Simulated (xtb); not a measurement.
**Molecular dynamics of B2O2**

System: B2O2 (diboron dioxide), SMILES O=BB=O.
Method: GFN2-xTB (xtb 6.7.1 later snapshot).

The geometry was optimised with GFN2-xTB.

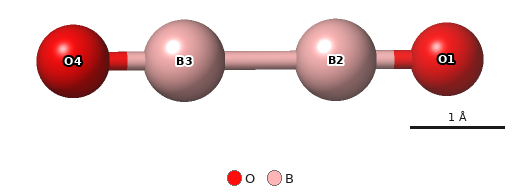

*The starting structure (ball-and-stick view, seen at a tilt; atoms are numbered from 1 in the order of the input).*

### The input (struc.tmol)
```
$coord
     -1.390838427725      0.860505688110      3.401677099678  o
     -0.563686405715      0.348767853561      1.378460721608  b
      0.563591919408     -0.348692264516     -1.378517413392  b
      1.390914016770     -0.860600174416     -3.401620407894  o
$end
```

### File input.inp
```
$md
   temp=300
   time=0.2
   step=0.5
   dump=20
   hmass=1
   shake=0
   nvt=false
$end
```

Run on 1 thread of Arm Neoverse V1, 24 GiB of memory available, shared host.

Launch command:
```bash
xtb struc.tmol --chrg 0 --md --input input.inp | tee run.log
```

### Output
```
* xtb version 6.7.1
   ID    Z sym.   atoms
    1    8 o      1, 4
    2    5 b      2, 3

           -------------------------------------------------
          |                Calculation Setup                |
           -------------------------------------------------

          program call               : xtb struc.tmol --chrg 0 --md --input input.inp
          coordinate file            : struc.tmol
          omp threads                :                     1

           -------------------------------------------------
          |                 G F N 2 - x T B                 |
           -------------------------------------------------

      * Hamiltonian:
        H0-scaling (s, p, d)           1.850000    2.230000    2.230000
        zeta-weighting                 0.500000
      * Dispersion:
        s8                             2.700000
        a1                             0.520000
        a2                             5.000000
        s9                             5.000000
      * Repulsion:
        kExp                           1.500000    1.000000
        rExp                           1.000000
      * Coulomb:
        alpha                          2.000000
        third order                    shell-resolved
        anisotropic                    true
        a3                             3.000000
        a5                             4.000000
        cn-shift                       1.200000
        cn-exp                         4.000000
        max-rad                        5.000000

          ...................................................
          :                      SETUP                      :
          :.................................................:
          :  # basis functions                  16          :
          :  # atomic orbitals                  16          :
          :  # shells                            8          :
          :  # electrons                        18          :
          :  max. iterations                   250          :
          :  Hamiltonian                  GFN2-xTB          :
          :  restarted?                      false          :
          :  GBSA solvation                  false          :
          :  PC potential                    false          :
          :  electronic temp.          300.0000000     K    :
          :  accuracy                    1.0000000          :
          :  -> integral cutoff          0.2500000E+02      :
          :  -> integral neglect         0.1000000E-07      :
          :  -> SCF convergence          0.1000000E-05 Eh   :
          :  -> wf. convergence          0.1000000E-03 e    :
          :  Broyden damping             0.4000000          :
          :  net charge                          0          :
          :  unpaired electrons                  0          :
          ...................................................

 iter      E             dE          RMSdq      gap      omega  full diag
   1    -10.7924196 -0.107924E+02  0.164E+01    4.99       0.0  T
   2    -10.8113255 -0.189059E-01  0.984E+00    5.32       1.0  T
   3    -10.7924213  0.189042E-01  0.254E+00    5.75       1.0  T
   4    -10.8174913 -0.250700E-01  0.543E-01    5.76       1.0  T
   5    -10.8182085 -0.717222E-03  0.316E-01    5.76       1.0  T
   6    -10.8180568  0.151683E-03  0.188E-01    5.75       1.0  T
   7    -10.8182169 -0.160118E-03  0.237E-02    5.75       2.1  T
   8    -10.8182191 -0.214069E-05  0.836E-04    5.75      59.8  T
   9    -10.8182191 -0.137225E-09  0.573E-05    5.75     872.8  T
  10    -10.8182191 -0.135127E-10  0.240E-05    5.75    2083.8  T

   *** convergence criteria satisfied after 10 iterations ***

         #    Occupation            Energy/Eh            Energy/eV
      -------------------------------------------------------------
         1        2.0000           -0.7020468             -19.1037
       ...           ...                  ...                  ...
         3        2.0000           -0.5554671             -15.1150
         4        2.0000           -0.5330715             -14.5056
         5        2.0000           -0.5300478             -14.4233
         6        2.0000           -0.5300478             -14.4233
         7        2.0000           -0.5187716             -14.1165
         8        2.0000           -0.5187716             -14.1165
         9        2.0000           -0.4686269             -12.7520 (HOMO)
        10                         -0.2574680              -7.0061 (LUMO)
        11                         -0.2574680              -7.0061
        12                         -0.0908070              -2.4710
        13                         -0.0908070              -2.4710
        14                          0.1487866               4.0487
       ...                                ...                  ...
        16                          1.2594793              34.2722
      -------------------------------------------------------------
                  HL-Gap            0.2111589 Eh            5.7459 eV
             Fermi-level           -0.3630474 Eh           -9.8790 eV

 SCC (total)                   0 d,  0 h,  0 min,  0.002 sec
 SCC setup                      ...        0 min,  0.000 sec (  2.658%)
 Dispersion                     ...        0 min,  0.000 sec (  0.871%)
 classical contributions        ...        0 min,  0.000 sec (  0.228%)
 integral evaluation            ...        0 min,  0.000 sec ( 11.438%)
 iterations                     ...        0 min,  0.001 sec ( 61.234%)
 molecular gradient             ...        0 min,  0.000 sec ( 18.532%)
 printout                       ...        0 min,  0.000 sec (  4.380%)

         :::::::::::::::::::::::::::::::::::::::::::::::::::::
         ::                     SUMMARY                     ::
         :::::::::::::::::::::::::::::::::::::::::::::::::::::
         :: total energy             -10.695338385255 Eh    ::
         :: gradient norm              0.000026030703 Eh/a0 ::
         :: HOMO-LUMO gap              5.745925909541 eV    ::
         ::.................................................::
         :: SCC energy               -10.818219185056 Eh    ::
         :: -> isotropic ES            0.067477367569 Eh    ::
         :: -> anisotropic ES          0.004139750192 Eh    ::
         :: -> anisotropic XC         -0.005676858893 Eh    ::
         :: -> dispersion             -0.001379487708 Eh    ::
         :: repulsion energy           0.122880799801 Eh    ::
         :: add. restraining           0.000000000000 Eh    ::
         :: total charge               0.000000000000 e     ::
         :::::::::::::::::::::::::::::::::::::::::::::::::::::

           -------------------------------------------------
          |                Property Printout                |
           -------------------------------------------------

    * Orbital Energies and Occupations

         #    Occupation            Energy/Eh            Energy/eV
      -------------------------------------------------------------
         1        2.0000           -0.7020468             -19.1037
         2        2.0000           -0.7004653             -19.0606
         3        2.0000           -0.5554671             -15.1150
         4        2.0000           -0.5330715             -14.5056
         5        2.0000           -0.5300478             -14.4233
         6        2.0000           -0.5300478             -14.4233
         7        2.0000           -0.5187716             -14.1165
         8        2.0000           -0.5187716             -14.1165
         9        2.0000           -0.4686269             -12.7520 (HOMO)
        10                         -0.2574680              -7.0061 (LUMO)
        11                         -0.2574680              -7.0061
        12                         -0.0908070              -2.4710
        13                         -0.0908070              -2.4710
        14                          0.1487866               4.0487
        15                          0.7614344              20.7197
        16                          1.2594793              34.2722
      -------------------------------------------------------------
                  HL-Gap            0.2111589 Eh            5.7459 eV
             Fermi-level           -0.3630474 Eh           -9.8790 eV

     #   Z          covCN         q      C6AA      α(0)
     1   8          0.789    -0.317    20.116     6.012
     2   5          1.758     0.317    34.880    12.444
     3   5          1.758     0.317    34.880    12.444
     4   8          0.789    -0.317    20.116     6.012

 Mol. C6AA /au·bohr⁶  :        417.525683
 Mol. C8AA /au·bohr⁸  :      12784.887110
 Mol. α(0) /au        :         36.912231

Wiberg/Mayer (AO) data.
largest (>0.10) Wiberg bond orders for each atom

 ---------------------------------------------------------------------------
     #   Z sym  total        # sym  WBO       # sym  WBO       # sym  WBO
 ---------------------------------------------------------------------------
     1   8      2.415 --     2      2.373
     2   5      3.391 --     1      2.373     3      1.002
     3   5      3.391 --     4      2.373     2      1.002
     4   8      2.415 --     3      2.373
 ---------------------------------------------------------------------------

Topologies differ in total number of bonds
Writing topology from bond orders to xtbtopo.mol

molecular dipole:
                 x           y           z       tot (Debye)
 q only:       -0.000       0.000      -0.000
   full:       -0.000       0.000      -0.000       0.000
molecular quadrupole (traceless):
                xx          xy          yy          xz          yz          zz
 q only:        2.236       0.951       3.184       3.759      -2.325      -5.420
  q+dip:        2.069       0.880       2.947       3.479      -2.152      -5.016
   full:        3.218       1.369       4.584       5.411      -3.348      -7.803

           -------------------------------------------------
          | TOTAL ENERGY              -10.695338385255 Eh   |
          | GRADIENT NORM               0.000026030703 Eh/α |
          | HOMO-LUMO GAP               5.745925909541 eV   |
           -------------------------------------------------
           -------------------------------------------------
          |               Molecular Dynamics                |
           -------------------------------------------------
 trajectories on xtb.trj or xtb.trj.<n>

 MD time /ps        :    0.20
 dt /fs             :    0.50
 SCC accuracy       :    2.00
 temperature /K     :  300.00
 max steps          :   400
 block length (av.) :  5000
 dumpstep(trj) /fs  :   20.00    40
 dumpstep(coords)/fs: 1000.00  2000
 H atoms mass (amu) :     1
 # deg. of freedom  :    12
 SHAKE off
         time (ps)    <Epot>      Ekin   <T>   T     Etot       error
      0    0.00      0.00000   0.0114    0.    0.   -10.68394   -0.0000
    200    0.10    -10.63982   0.0021  122.  110.   -10.69057   -0.0001
 average properties
 Epot               :  -10.666380188088418
 Epot (accurate SCC):  -10.692995667345125
 Ekin               :   2.3280014898495191E-003
 Etot               :  -10.664052186598569
 T                  :   122.52090351684809
 normal exit of md()

------------------------------------------------------------------------
------------------------------------------------------------------------
 total:
 *  cpu-time:     0 d,  0 h,  0 min,  0.353 sec
 * ratio c/w:     0.999 speedup
 SCF:
 *  cpu-time:     0 d,  0 h,  0 min,  0.002 sec
 * ratio c/w:     1.000 speedup
 MD:
 *  cpu-time:     0 d,  0 h,  0 min,  0.344 sec
 * ratio c/w:     0.999 speedup
```

### Trajectory as extended XYZ (Å, eV, eV/Å), 10 frames, from step=0 to step=9
```
4
Properties=species:S:1:pos:R:3 step=0 time_fs=0.0 energy=-291.03498
O    -0.7360    0.4554    1.8001
B    -0.2983    0.1846    0.7295
B     0.2982   -0.1845   -0.7295
O     0.7360   -0.4554   -1.8001
4
Properties=species:S:1:pos:R:3 step=1 time_fs=20.0 energy=-290.93639
O    -0.6817    0.4524    1.7884
B    -0.3850    0.1927    0.6815
B     0.2806   -0.1928   -0.6922
O     0.7476   -0.4422   -1.7868
4
Properties=species:S:1:pos:R:3 step=2 time_fs=40.0 energy=-290.98488
O    -0.6968    0.4719    1.8352
B    -0.3719    0.1808    0.7351
B     0.2195   -0.1953   -0.7931
O     0.7952   -0.4520   -1.8017
4
Properties=species:S:1:pos:R:3 step=3 time_fs=60.0 energy=-290.95898
O    -0.7018    0.4647    1.7974
B    -0.3137    0.1640    0.7040
B     0.2066   -0.1806   -0.7750
O     0.7695   -0.4434   -1.7550
4
Properties=species:S:1:pos:R:3 step=4 time_fs=80.0 energy=-291.00240
O    -0.7143    0.4582    1.8054
B    -0.3427    0.1903    0.6931
B     0.3022   -0.1904   -0.7131
O     0.7370   -0.4480   -1.7974
4
Properties=species:S:1:pos:R:3 step=5 time_fs=100.0 energy=-290.96211
O    -0.7561    0.4616    1.8188
B    -0.3112    0.2059    0.7625
B     0.3469   -0.1890   -0.7296
O     0.7274   -0.4629   -1.8466
4
Properties=species:S:1:pos:R:3 step=6 time_fs=120.0 energy=-290.96720
O    -0.7688    0.4494    1.7458
B    -0.2039    0.1810    0.7618
B     0.2976   -0.1573   -0.7134
O     0.7009   -0.4552   -1.7841
4
Properties=species:S:1:pos:R:3 step=7 time_fs=140.0 energy=-290.97551
O    -0.7893    0.4552    1.7861
B    -0.2150    0.1914    0.7445
B     0.3575   -0.1712   -0.7157
O     0.6884   -0.4587   -1.8111
4
Properties=species:S:1:pos:R:3 step=8 time_fs=160.0 energy=-290.96153
O    -0.7755    0.4583    1.8198
B    -0.2881    0.2100    0.7381
B     0.4019   -0.1932   -0.7191
O     0.6940   -0.4595   -1.8382
4
Properties=species:S:1:pos:R:3 step=9 time_fs=180.0 energy=-290.96195
O    -0.7303    0.4506    1.7590
B    -0.2755    0.1828    0.7304
B     0.2785   -0.1705   -0.7123
O     0.7236   -0.4488   -1.7769
```

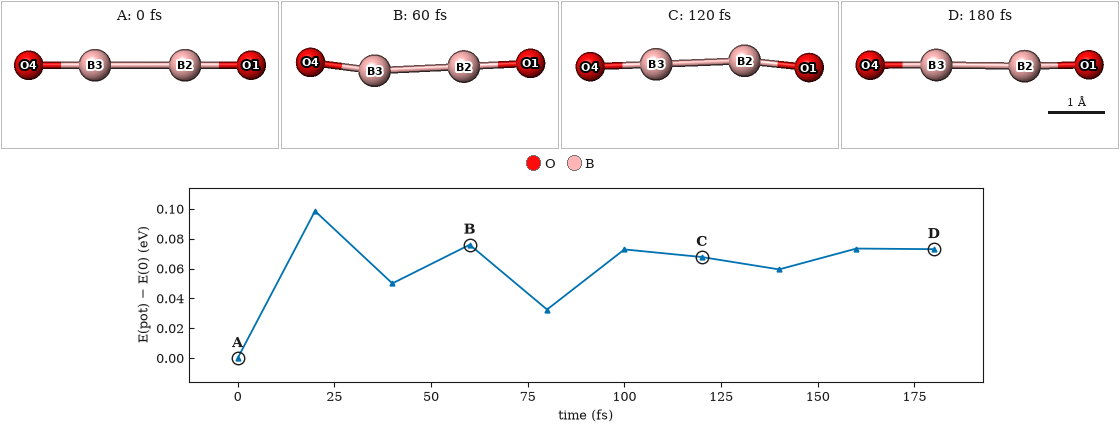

*Frames of the molecular dynamics (ball-and-stick, seen on its broad side) above the curves, on which the letters mark them.*

The trajectory kept here has 10 frames over 180 fs. The potential energy ends 0.073 eV above its first value. After an unweighted best fit of the last frame on the first, the root-mean-square displacement is 0.03 Å.

### Summary

- outcome: finished
- trajectory: 10 frames kept, 180 fs
- electrons treated: 18
- potential energy (first step): −10.695338 hartree
- dispersion energy (first step): −0.001379 hartree
- basis functions (first step): 16
- peak memory: 0.073 GiB

Settings chosen away from the usual ones: method = gfn2-xtb; task = md; geo = {"prev": "A"}; x = {"md_temperature": 300, "md_time": 0.2, "time_step": 0.5, "md_dump": 20, "hydrogen_mass": 1, "shake": 0, "nvt": "false"}. So short a trajectory is not equilibrated.
